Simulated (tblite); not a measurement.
**C₅H₁₀B₂Cl₂: geometry relaxation (part 1 of 4)**

The run: geometry relaxation of C₅H₁₀B₂Cl₂. Method and program: GFN2-xTB geometry optimisation, gas phase (tblite 0.8.0).

It belongs to a series of runs on one base structure; here: H on C replaced by BCl2.

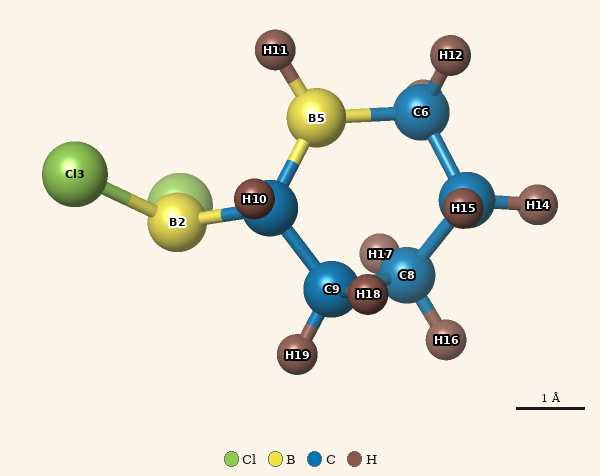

The input geometry (ball-and-stick view, seen at a tilt; atoms are numbered from 1 in the order of the input).

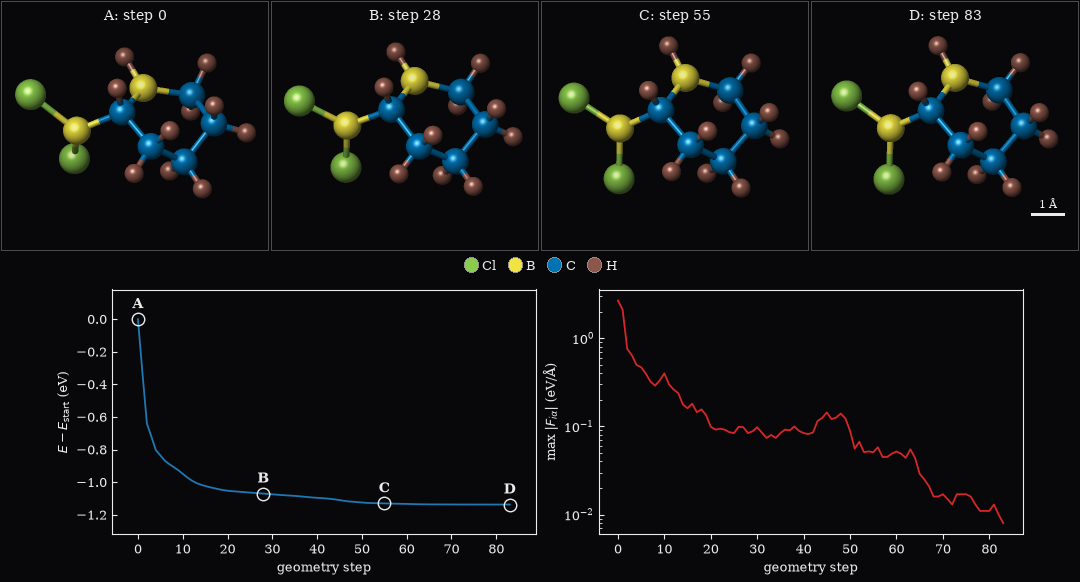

Frames of the relaxation (ball-and-stick view, seen at an oblique angle) above the curves, on which the letters mark them (steps are counted from 0).

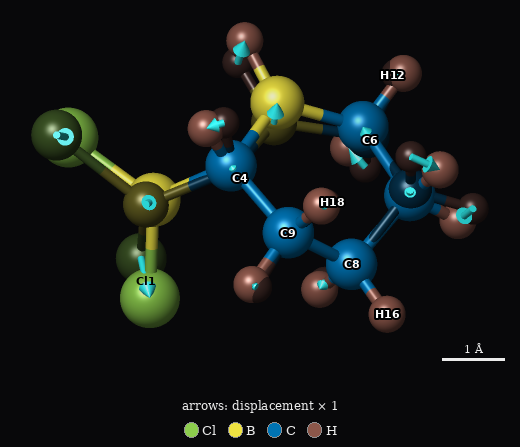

Start (faint) and end (solid) with the displacements as teal arrows, at true length (ball-and-stick view, seen at an oblique angle). The two geometries are laid on each other by the best rigid fit. Cl1 moves most after the best rigid fit: 0.95 Å. Largest moves by element: Cl 0.95 Å, H 0.61 Å, B 0.44 Å, C 0.21 Å. Distances before and after: Cl1–B2 1.856 → 1.720 Å, B2–Cl3 1.862 → 1.727 Å, C4–C9 1.506 → 1.543 Å, C6–C7 1.499 → 1.532 Å. Among the angles that change: H12–C6–H13 112.8° → 104.9°, B5–C6–H12 106.7° → 112.7°, C7–C8–C9 105.2° → 111.0°. The energy falls by 1.137 eV in 83 geometry steps. Largest force component: 2.7 eV/Å at the start, 0.008 eV/Å at the end. (Atoms are counted from 1 in the order of the input.)

These pictures come from the run below.

Input:
```
{"job": {"kind": "relax", "xc": "GFN2-xTB", "basis": "xTB"}, "charge": 0, "multiplicity": 1}
Cl     2.021000     0.795100     2.310400
B      2.347800    -0.212200     0.786700
Cl     4.039200     0.044300     0.052800
C      1.165700    -0.331600    -0.271300
B      0.543300     1.101300    -0.510600
C     -1.029000     1.369800    -0.506200
C     -1.763000     0.066300    -0.407400
C     -1.108500    -0.705600     0.740900
C      0.134200    -1.353300     0.130700
H      1.585000    -0.673000    -1.239900
H      1.278600     1.896200    -1.008300
H     -1.267200     1.885600    -1.460500
H     -1.226000     2.007400     0.393400
H     -2.846600     0.167400    -0.286900
H     -1.531400    -0.514500    -1.323300
H     -1.783500    -1.520300     1.095400
H     -0.848600    -0.013600     1.549500
H     -0.229400    -1.831700    -0.817700
H      0.508500    -2.168200     0.764900
```

The first line tells a small driver script what to run in tblite; the rest is the geometry in Å.

Run as:
```bash
OMP_NUM_THREADS=1 python <driver script> task.json out
```

The program's output:
```
step      E/eV     max force
  0    -745.50556    2.866
  1    -745.83373    2.247
  2    -746.14584    1.070
  3    -746.22594    0.905
  4    -746.30892    0.499
  5    -746.34076    0.555
  6    -746.37343    0.480
  7    -746.39463    0.456
  8    -746.41301    0.372
  9    -746.43163    0.364
 10    -746.45383    0.478
 11    -746.47564    0.403
 12    -746.49492    0.343
 13    -746.50993    0.244
 14    -746.52042    0.207
 15    -746.52875    0.202
 16    -746.53577    0.211
 17    -746.54210    0.175
 18    -746.54834    0.193
 19    -746.55365    0.149
 20    -746.55751    0.119
 21    -746.56030    0.115
 22    -746.56258    0.108
 23    -746.56476    0.098
 24    -746.56697    0.093
 25    -746.56916    0.116
 26    -746.57128    0.117
 27    -746.57337    0.102
 28    -746.57541    0.105
 29    -746.57746    0.111
 30    -746.57960    0.117
 31    -746.58184    0.111
 32    -746.58399    0.098
 33    -746.58585    0.099
 34    -746.58751    0.104
 35    -746.58935    0.108
 36    -746.59164    0.115
 37    -746.59434    0.114
 38    -746.59701    0.112
 39    -746.59924    0.098
 40    -746.60111    0.095
 41    -746.60294    0.093
 42    -746.60505    0.112
 43    -746.60766    0.148
 44    -746.61102    0.157
 45    -746.61522    0.162
 46    -746.61968    0.146
 47    -746.62330    0.128
 48    -746.62504    0.148
 49    -746.62775    0.156
 50    -746.62974    0.111
 51    -746.63227    0.063
 52    -746.63304    0.070
 53    -746.63398    0.058
 54    -746.63453    0.056
 55    -746.63525    0.053
 56    -746.63611    0.066
 57    -746.63698    0.054
 58    -746.63758    0.047
 59    -746.63808    0.056
 60    -746.63863    0.055
 61    -746.63932    0.057
 62    -746.64005    0.049
 63    -746.64062    0.055
 64    -746.64100    0.046
 65    -746.64132    0.030
 66    -746.64153    0.026
 67    -746.64164    0.023
 68    -746.64173    0.018
 69    -746.64182    0.019
 70    -746.64192    0.020
 71    -746.64201    0.020
 72    -746.64207    0.017
 73    -746.64213    0.019
 74    -746.64220    0.020
 75    -746.64226    0.017
 76    -746.64231    0.017
 77    -746.64235    0.014
 78    -746.64239    0.013
 79    -746.64243    0.013
 80    -746.64246    0.015
 81    -746.64249    0.013
 82    -746.64252    0.011
 83    -746.64254    0.009
```

Trajectory as extended XYZ (Å, eV, eV/Å), 43 of the 84 frames kept, from step=0 to step=83:
```
19
Properties=species:S:1:pos:R:3:forces:R:3 step=0 energy=-745.50556
Cl    2.0210    0.7951    2.3104    0.4260  -1.3490  -1.1260
B     2.3478   -0.2122    0.7867    0.9650   2.6750  -0.3540
Cl    4.0392    0.0443    0.0528   -1.3880  -0.5420   0.9970
C     1.1657   -0.3316   -0.2713    1.0170  -0.4340   0.3350
B     0.5433    1.1013   -0.5106    0.2890   0.6020  -1.0560
C    -1.0290    1.3698   -0.5062    1.1180   0.7590  -0.0270
C    -1.7630    0.0663   -0.4074   -0.1300  -0.7280   0.0360
C    -1.1085   -0.7056    0.7409   -0.5530  -0.8340  -0.0710
C     0.1342   -1.3533    0.1307   -1.3780  -1.3280  -0.3410
H     1.5850   -0.6730   -1.2399    0.0610   0.3260   0.3650
H     1.2786    1.8962   -1.0083   -0.2700  -0.0860   0.4250
H    -1.2672    1.8856   -1.4605   -0.1660   0.1150   0.8130
H    -1.2260    2.0074    0.3934   -0.2130  -0.1760  -0.9490
H    -2.8466    0.1674   -0.2869    0.1790   0.0800  -0.0190
H    -1.5314   -0.5145   -1.3233   -0.7050   0.4080   0.2600
H    -1.7835   -1.5203    1.0954    0.4090   0.6440   0.0100
H    -0.8486   -0.0136    1.5495   -0.1160  -0.4110  -0.0350
H    -0.2294   -1.8317   -0.8177    0.3490  -0.0480   0.7930
H     0.5085   -2.1682    0.7649    0.1070   0.3280  -0.0550
19
Properties=species:S:1:pos:R:3:forces:R:3 step=2 energy=-746.14584
Cl    2.0428    0.7297    2.2582    0.1870  -0.3810   0.1040
B     2.3893   -0.0838    0.7657   -0.4600   0.7600  -0.5970
Cl    3.9753    0.0186    0.1020    0.1530  -0.1660   0.2850
C     1.1918   -0.3517   -0.2510   -0.4990   0.2350   0.0070
B     0.5584    1.1138   -0.5559    0.1060  -0.7580  -0.0910
C    -0.9862    1.3816   -0.5082   -0.1100  -0.6100  -0.1190
C    -1.7609    0.0522   -0.4013    0.1180   0.4630   0.0700
C    -1.1261   -0.7319    0.7355    0.2530   0.2520  -0.1400
C     0.0954   -1.3921    0.1254    0.7560   0.5460   0.4340
H     1.5918   -0.6599   -1.2253    0.2160  -0.0190   0.1510
H     1.2728    1.9004   -0.9920    0.3850   0.5170  -0.0770
H    -1.2767    1.8957   -1.4250   -0.1470   0.2650   0.1380
H    -1.2369    2.0038    0.3520   -0.0630   0.1800  -0.1510
H    -2.8394    0.1730   -0.2872    0.0850   0.2160   0.0870
H    -1.5663   -0.4986   -1.3176   -0.4000   0.0040  -0.2170
H    -1.7750   -1.5005    1.1021   -0.4970  -0.3660   0.3370
H    -0.8553   -0.0391    1.5439   -0.0590  -0.3860  -0.0750
H    -0.2185   -1.8441   -0.7941   -0.1040  -0.5740  -0.3870
H     0.5138   -2.1578    0.7655    0.0800  -0.1770   0.2400
19
Properties=species:S:1:pos:R:3:forces:R:3 step=4 energy=-746.30892
Cl    2.0590    0.6891    2.2525    0.0070  -0.0200   0.4990
B     2.3747   -0.0025    0.7260   -0.3910   0.0130  -0.2080
Cl    3.9686    0.0008    0.1314    0.4900  -0.0420  -0.0280
C     1.1807   -0.3444   -0.2494   -0.1530   0.1670  -0.3940
B     0.5704    1.0886   -0.5811   -0.0510   0.2710  -0.2420
C    -0.9759    1.3636   -0.5148   -0.0750   0.1230  -0.0840
C    -1.7568    0.0629   -0.3993   -0.0990  -0.1650  -0.0830
C    -1.1261   -0.7384    0.7293   -0.0600  -0.2210   0.0080
C     0.1123   -1.3882    0.1347    0.0590  -0.1590  -0.1060
H     1.6056   -0.6567   -1.2107    0.1800  -0.1070   0.0530
H     1.2873    1.9243   -0.9873    0.0370   0.0130   0.0810
H    -1.2873    1.9122   -1.4054   -0.0490   0.0910  -0.0530
H    -1.2419    2.0103    0.3281    0.1480   0.0180  -0.0330
H    -2.8325    0.1881   -0.2810    0.0040   0.2660   0.1800
H    -1.6010   -0.4919   -1.3253   -0.2650  -0.0160  -0.1090
H    -1.7929   -1.5067    1.1182   -0.0930  -0.0290  -0.0320
H    -0.8596   -0.0655    1.5417    0.0230  -0.0780   0.1380
H    -0.2150   -1.8740   -0.7948    0.1960  -0.1450   0.2400
H     0.5209   -2.1624    0.7798    0.0930   0.0200   0.1710
19
Properties=species:S:1:pos:R:3:forces:R:3 step=6 energy=-746.37343
Cl    2.0688    0.6630    2.2753   -0.0280  -0.0670   0.1170
B     2.3494    0.0450    0.6956    0.1740  -0.1600   0.2730
Cl    3.9885   -0.0114    0.1480   -0.0210   0.0340   0.0200
C     1.1655   -0.3322   -0.2701    0.0810   0.0150  -0.1800
B     0.5714    1.0921   -0.6100   -0.2010   0.3980  -0.1770
C    -0.9744    1.3601   -0.5242   -0.0590   0.2100  -0.0910
C    -1.7595    0.0605   -0.4017   -0.0710  -0.1190  -0.0070
C    -1.1284   -0.7531    0.7260   -0.0640  -0.1040   0.0120
C     0.1235   -1.3944    0.1364   -0.2290  -0.1660  -0.0350
H     1.6250   -0.6622   -1.2019    0.1430  -0.1490  -0.1570
H     1.2980    1.9391   -0.9804   -0.0350  -0.0390   0.0320
H    -1.2968    1.9269   -1.3987   -0.0690   0.0020  -0.1610
H    -1.2354    2.0148    0.3136    0.1780  -0.0440   0.0720
H    -2.8290    0.2129   -0.2661   -0.0260   0.1900   0.1990
H    -1.6368   -0.4896   -1.3366   -0.1730  -0.0430  -0.0260
H    -1.8084   -1.5127    1.1245    0.0700   0.0180  -0.1850
H    -0.8612   -0.0863    1.5473    0.0020  -0.0640   0.0370
H    -0.2012   -1.9010   -0.7823    0.1950  -0.1070   0.1900
H     0.5312   -2.1622    0.7977    0.1320   0.1950   0.0650
19
Properties=species:S:1:pos:R:3:forces:R:3 step=8 energy=-746.41301
Cl    2.0722    0.6446    2.2980   -0.0330  -0.1290  -0.1440
B     2.3422    0.0577    0.6945    0.2020  -0.2040   0.2370
Cl    4.0008   -0.0155    0.1582   -0.2900   0.0600   0.0860
C     1.1587   -0.3222   -0.2934    0.1560  -0.0090   0.1040
B     0.5602    1.1128   -0.6358    0.0060  -0.1430  -0.0220
C    -0.9807    1.3669   -0.5361   -0.0640  -0.0140  -0.0820
C    -1.7652    0.0564   -0.4033   -0.0340   0.1700   0.0360
C    -1.1317   -0.7644    0.7235    0.0060   0.1260  -0.0940
C     0.1232   -1.4017    0.1375    0.0670   0.1700   0.0310
H     1.6455   -0.6756   -1.2067    0.0020  -0.0510  -0.0710
H     1.3038    1.9481   -0.9760   -0.0150   0.1050  -0.0580
H    -1.3079    1.9362   -1.4068   -0.1470  -0.0100  -0.1230
H    -1.2198    2.0156    0.3115    0.0940  -0.0300   0.0580
H    -2.8283    0.2400   -0.2436    0.0100   0.0640   0.1590
H    -1.6692   -0.4917   -1.3451   -0.1370  -0.0070   0.0930
H    -1.8156   -1.5184    1.1169    0.0310  -0.0710  -0.1640
H    -0.8621   -0.1033    1.5524   -0.0340  -0.0770  -0.0530
H    -0.1821   -1.9266   -0.7667    0.0570  -0.1850  -0.0330
H     0.5462   -2.1498    0.8134    0.1230   0.2370   0.0410
19
Properties=species:S:1:pos:R:3:forces:R:3 step=10 energy=-746.45383
Cl    2.0711    0.6179    2.3142   -0.0720  -0.1220  -0.0800
B     2.3481    0.0467    0.7129   -0.1090  -0.1600  -0.1170
Cl    3.9943   -0.0136    0.1732   -0.1230   0.0300   0.0670
C     1.1659   -0.3127   -0.3114    0.0730  -0.0640   0.1990
B     0.5498    1.1260   -0.6644    0.2550  -0.4000   0.0570
C    -0.9921    1.3761   -0.5554    0.0990  -0.1510  -0.0550
C    -1.7756    0.0633   -0.4030   -0.0230   0.2260   0.0410
C    -1.1354   -0.7680    0.7134    0.0900   0.1380  -0.1380
C     0.1273   -1.3981    0.1370    0.2910   0.2210  -0.0580
H     1.6658   -0.6933   -1.2166   -0.1330   0.1230   0.1430
H     1.3061    1.9636   -0.9759   -0.0840   0.0940  -0.0860
H    -1.3316    1.9438   -1.4262   -0.1510  -0.0290   0.0610
H    -1.1944    2.0131    0.3144    0.0170  -0.0240  -0.1050
H    -2.8277    0.2736   -0.2061   -0.0150  -0.0330   0.0960
H    -1.7136   -0.4944   -1.3450   -0.1230   0.0720   0.1670
H    -1.8187   -1.5290    1.0926    0.0200  -0.0810  -0.1520
H    -0.8656   -0.1247    1.5549   -0.0610  -0.0020  -0.0480
H    -0.1557   -1.9657   -0.7496    0.0070  -0.0630  -0.0430
H     0.5720   -2.1155    0.8334    0.0430   0.2220   0.0510
19
Properties=species:S:1:pos:R:3:forces:R:3 step=12 energy=-746.49492
Cl    2.0648    0.5771    2.3254   -0.1460  -0.0820   0.0890
B     2.3487    0.0301    0.7245   -0.2620  -0.0620  -0.2120
Cl    3.9784   -0.0108    0.1956    0.2290  -0.0010  -0.0400
C     1.1802   -0.3079   -0.3182   -0.0780  -0.0450   0.0280
B     0.5551    1.1189   -0.6945    0.1550  -0.0920   0.0620
C    -0.9937    1.3787   -0.5803    0.1950  -0.1110  -0.0170
C    -1.7886    0.0821   -0.3995   -0.0010  -0.0200   0.0520
C    -1.1346   -0.7664    0.6939    0.0910  -0.0290  -0.0310
C     0.1447   -1.3854    0.1315    0.0570  -0.0330  -0.0410
H     1.6797   -0.7033   -1.2175   -0.0920   0.1760   0.1370
H     1.3011    1.9848   -0.9807   -0.1430  -0.0830  -0.0790
H    -1.3671    1.9497   -1.4403   -0.0010  -0.0740   0.1930
H    -1.1650    2.0080    0.3068    0.0470  -0.0190  -0.2250
H    -2.8280    0.3086   -0.1582   -0.0240  -0.0370   0.0570
H    -1.7726   -0.4909   -1.3332   -0.1020   0.1100   0.0960
H    -1.8178   -1.5434    1.0539    0.1110   0.0060  -0.1910
H    -0.8740   -0.1484    1.5544   -0.0560   0.0890  -0.0120
H    -0.1241   -2.0104   -0.7300    0.0670   0.1830   0.0610
H     0.6030   -2.0617    0.8588   -0.0460   0.1220   0.0720
19
Properties=species:S:1:pos:R:3:forces:R:3 step=14 energy=-746.52042
Cl    2.0520    0.5446    2.3337   -0.1530  -0.1020   0.0250
B     2.3372    0.0205    0.7202    0.0510   0.0530   0.0370
Cl    3.9791   -0.0096    0.2083    0.1450   0.0010  -0.0380
C     1.1840   -0.3077   -0.3190   -0.0730   0.0380  -0.0720
B     0.5665    1.1079   -0.7089   -0.1170   0.1700   0.0130
C    -0.9829    1.3715   -0.5962    0.0290  -0.0460   0.0260
C    -1.7956    0.0932   -0.3932    0.0170  -0.1350   0.0430
C    -1.1287   -0.7660    0.6804   -0.0130  -0.0540   0.0730
C     0.1578   -1.3785    0.1284   -0.1430  -0.0820   0.0870
H     1.6830   -0.6982   -1.2111    0.0260   0.0760  -0.0800
H     1.2902    1.9930   -0.9893   -0.0520  -0.1300  -0.0880
H    -1.3879    1.9486   -1.4362    0.1230  -0.0780   0.0810
H    -1.1444    2.0043    0.2878    0.1090   0.0260  -0.1050
H    -2.8287    0.3272   -0.1259    0.0470   0.0040   0.0610
H    -1.8153   -0.4819   -1.3208   -0.0750   0.0410  -0.0430
H    -1.8105   -1.5525    1.0192    0.0990  -0.0170  -0.1260
H    -0.8829   -0.1581    1.5523   -0.0300   0.0790   0.0000
H    -0.1015   -2.0267   -0.7165    0.0690   0.1770   0.0150
H     0.6187   -2.0224    0.8791   -0.0610  -0.0200   0.0920
```

The GFN2-xTB geometry optimisation behind this (19 atoms in its input) took 1.3 s of wall time on one thread of Arm Neoverse N1, with a peak memory of 0.18 GiB. The host was shared with other jobs, which can slow a run.
